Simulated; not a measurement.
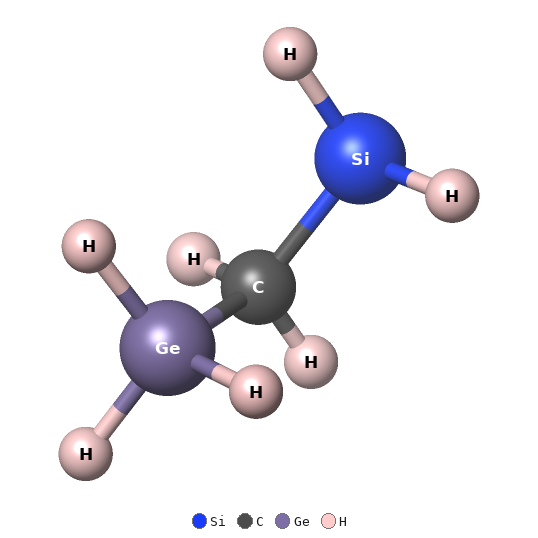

The structure as it stands in the input.

The calculation was set up as follows.

```yaml
crystal:
  periodic: [false, false, false]
  atoms:
    - {symbol: Si, position_ang: [-1.086050, 0.355669, -1.473063]}
    - {symbol: C, position_ang: [0.322452, -0.569985, -0.667159]}
    - {symbol: Ge, position_ang: [0.609944, -0.037512, 1.204196]}
    - {symbol: H, position_ang: [-2.372171, 0.099281, -0.763393]}
    - {symbol: H, position_ang: [-0.819702, 1.822617, -1.496677]}
    - {symbol: H, position_ang: [0.125528, -1.644940, -0.687791]}
    - {symbol: H, position_ang: [1.250475, -0.393329, -1.216976]}
    - {symbol: H, position_ang: [1.784172, -0.829846, 1.811511]}
    - {symbol: H, position_ang: [-0.661619, -0.318068, 2.021910]}
    - {symbol: H, position_ang: [0.930271, 1.464915, 1.270343]}
basis:
  gaussian: {orbitals: def2-SVP}
magnetization: {spin_polarized: true, initial_magnetization: 1}
hamiltonian: {xc: {name: revPBE}}
md: {timestep: 0.5 fs, n_steps: 30, ensemble: nve, temperature: 300, initial_velocities: maxwell_boltzmann, seed: 183}
```

Command:

```sh
dft run in.yaml --threads 2 --pin off --events-out ev --progress --plain --max-ram 22528MiB --backend cpu
```

Result (its end):

```
mean field -65528.56415050 eV, -2408.1303156748 hartree, gradient 1.5e-5 eV, S^2 0.752313; 1 other end points of the search recorded, 0 dependent functions left out
the calculation of the forces begins
reference -65528.56420047 eV, -2408.1303175113 hartree; 30, 29 occupied and 69, 70 virtual orbitals, 1111 factors
md step    30: t =    15.00 fs  T =   197.0 K  F+E_penalty+E_count = -65528.56415050 eV  E_kin = 0.203734 eV  conserved = -65528.36041666 eV  (29 SCF iters)
Total energy: -65528.56420047 eV, -2408.1303175113 hartree
Atom 0 at    -1.113449     0.363018    -1.484283 Å, force     0.850838    -0.314597    -0.516821 eV/Å
Atom 1 at     0.363403    -0.598169    -0.748475 Å, force     0.575201     0.146928     0.503466 eV/Å
Atom 2 at     0.612155    -0.037025     1.221716 Å, force    -0.239057    -0.132980    -0.487540 eV/Å
Atom 3 at    -2.365647     0.187857    -0.725616 Å, force    -0.472211    -0.183447     0.394392 eV/Å
Atom 4 at    -0.767747     1.798170    -1.524646 Å, force     0.031545     0.625148    -0.081736 eV/Å
Atom 5 at     0.104236    -1.674345    -0.741069 Å, force     0.111940    -0.177904     0.006261 eV/Å
Atom 6 at     1.385668    -0.482761    -1.267456 Å, force    -1.226031     0.041964     0.429575 eV/Å
Atom 7 at     1.812990    -0.789629     1.860744 Å, force     0.031401    -0.032591     0.020503 eV/Å
Atom 8 at    -0.669094    -0.227066     2.108036 Å, force     0.129770    -0.209171    -0.246894 eV/Å
Atom 9 at     0.852651     1.484413     1.248077 Å, force     0.206603     0.236649    -0.021206 eV/Å
Dipole moment:     0.105498    -0.143416    -0.002098 e Å
```

Self-consistency was reached.

Time and hardware: the calculation behind this (10 atoms in its input) needed 59 s on 2 threads of AMD EPYC 7R13. The host was shared, so the time is rough. The program was a development build.
